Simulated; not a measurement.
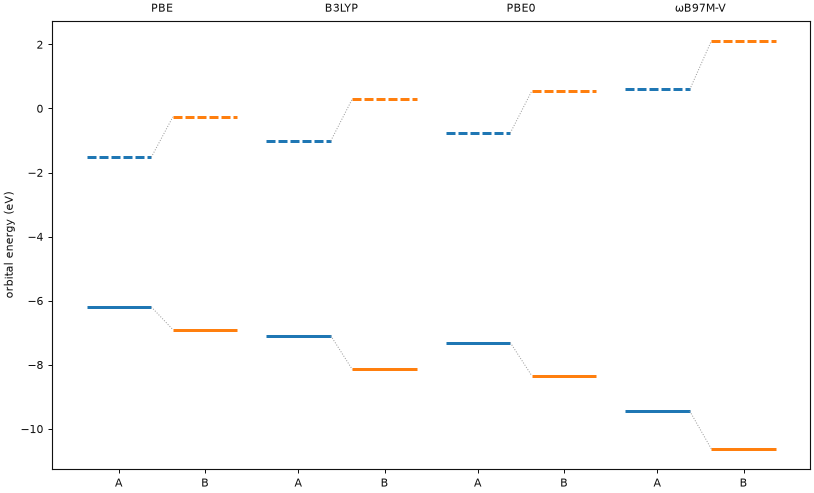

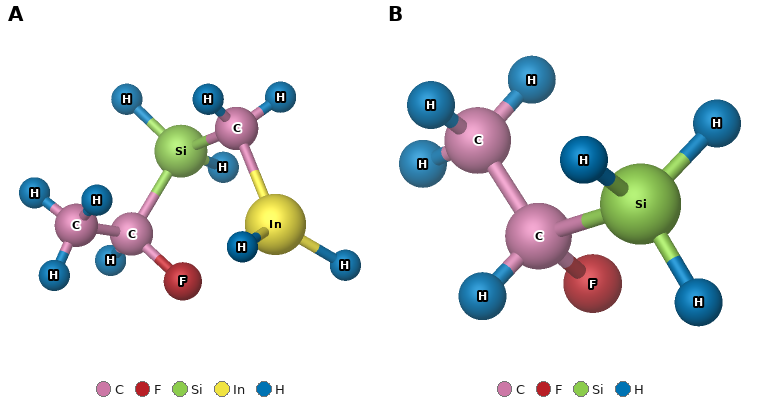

One change: A, C₃H₁₀FInSi (SMILES C[C@H](F)[SiH2][CH2][InH2]), becomes B, C₂H₇FSi (SMILES C[C@@H](F)[SiH3]). CH₄In (bound through C) on Si is replaced by H. HOMO (solid) and LUMO (dashed) computed in def2-TZVPP at PBE0-D4/def2-TZVP geometries, both minima by their frequencies, gas phase. Empty levels above zero depend strongly on the basis.

### What does the change do to HOMO and LUMO?

PBE: the HOMO falls by 0.71 eV, the LUMO rises by 1.26 eV, and the separation goes from 4.67 to 6.64 eV. B3LYP: the HOMO falls by 1.05 eV, the LUMO rises by 1.31 eV, and the separation goes from 6.08 to 8.45 eV. PBE0: the HOMO falls by 1.04 eV, the LUMO rises by 1.31 eV, and the separation goes from 6.54 to 8.89 eV. ωB97M-V: the HOMO falls by 1.18 eV, the LUMO rises by 1.51 eV, and the separation goes from 10.04 to 12.73 eV.

### Do the functionals agree on the effect?

They agree on the direction for both levels; the HOMO shift lies between −1.18 and −0.71 eV and the LUMO shift between 1.26 and 1.51 eV, while the separations themselves differ by up to 6.1 eV between functionals.

Caveats: core potentials past krypton; spin-orbit coupling is left out, and with In it can shift these values; one conformer of each flexible molecule.
